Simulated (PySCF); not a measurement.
## Atomic calculation for Sb³⁺

System: Sb³⁺, configuration 1s2 2s2 2p6 3s2 3p6 3d10 4s2 4p6 4d10 5s2, multiplicity 1.
Method: unrestricted HSE06, aug-cc-pwCVDZ-PP with ECP28, scalar-relativistic core potential (PySCF).

**The input**
```python
from pyscf import gto, scf, dft, mp, cc
mol = gto.M(atom="Sb 0 0 0", charge=3, spin=0, symmetry="D2h",
            basis="aug-cc-pwCVDZ-PP",
            ecp="aug-cc-pwCVDZ-PP")
mf = dft.UKS(mol, xc="HSE06")
mf.irrep_nelec = {'Ag': (4, 4), 'B1g': (1, 1), 'B2g': (1, 1), 'B3g': (1, 1), 'B1u': (1, 1), 'B2u': (1, 1), 'B3u': (1, 1)}
mf.kernel()
```

The script is an equivalent of what the driver set up; the driver started from orbitals of its own, so the log can be shorter than this script's would be, and it computed the properties (radii, ⟨L²⟩, response) afterwards. It held the occupations shell by shell, which the script's counts by irreducible representation don't always enforce.

Hardware: 1 CPU thread, shared host.

**The program's output (extracts)**
```
damping factor = 0
level_shift factor = 0
DIIS = <class 'pyscf.scf.diis.CDIIS'>
diis_start_cycle = 1
diis_space = 10
diis_damp = 0
SCF conv_tol = 1e-09
SCF conv_tol_grad = None
number electrons alpha = 10  beta = 10
XC functionals = HSE06
    J. Heyd, G. E. Scuseria, and M. Ernzerhof.,  J. Chem. Phys. 118, 8207 (2003)
    J. Heyd, G. E. Scuseria, and M. Ernzerhof.,  J. Chem. Phys. 124, 219906 (2006)
    A. V. Krukau, O. A. Vydrov, A. F. Izmaylov, and G. E. Scuseria.,  J. Chem. Phys. 125, 224106 (2006)
cycle= 1 E= -238.367965256926  delta_E= -0.00421  |g|= 0.0228  |ddm|= 1.11
cycle= 2 E= -238.368010346837  delta_E= -4.51e-05  |g|= 0.0148  |ddm|= 0.155
cycle= 3 E= -238.368047709367  delta_E= -3.74e-05  |g|= 0.000598  |ddm|= 0.046
cycle= 4 E= -238.368047768279  delta_E= -5.89e-08  |g|= 3.73e-06  |ddm|= 0.00267
cycle= 5 E= -238.368047768282  delta_E= -2.59e-12  |g|= 1.15e-08  |ddm|= 1.29e-05
converged SCF energy = -238.368047768282  <S^2> = -1.0658141e-14  2S+1 = 1
```

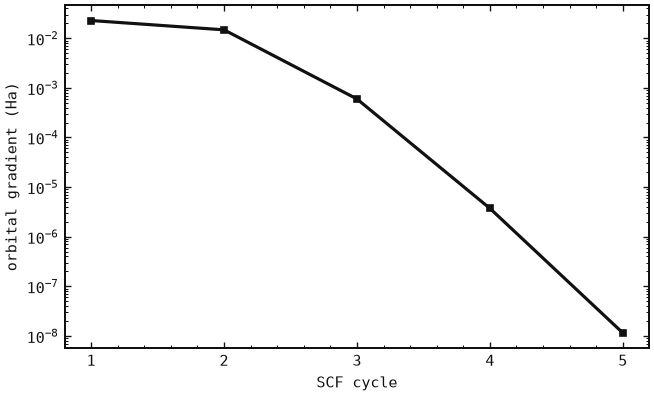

Figure 1. Convergence: orbital gradient against the SCF cycle. The residual falls at every step. It goes from 0.023 to 1.1×10⁻⁸ in 5 steps.

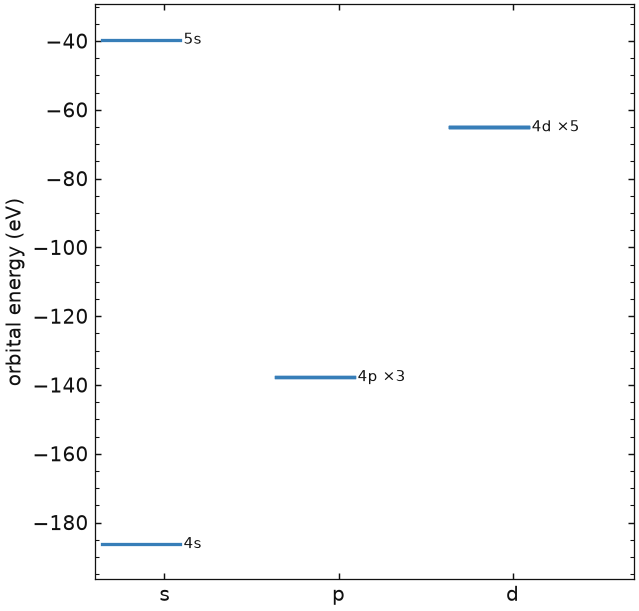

Figure 2. Orbital energies of the mean field, from the top down to −186.3 eV, by angular momentum; ×n counts the orbitals under one label. The highest filled orbital is 5s at −39.6 eV, the lowest empty one p at −28.2 eV.

**Key numbers**

```tsv
quantity	value
outcome	converged
total energy (valence electrons, under a core potential)	−238.368048 hartree
SCF iterations	5
CPU time	0.97 s (integrals apart)
```
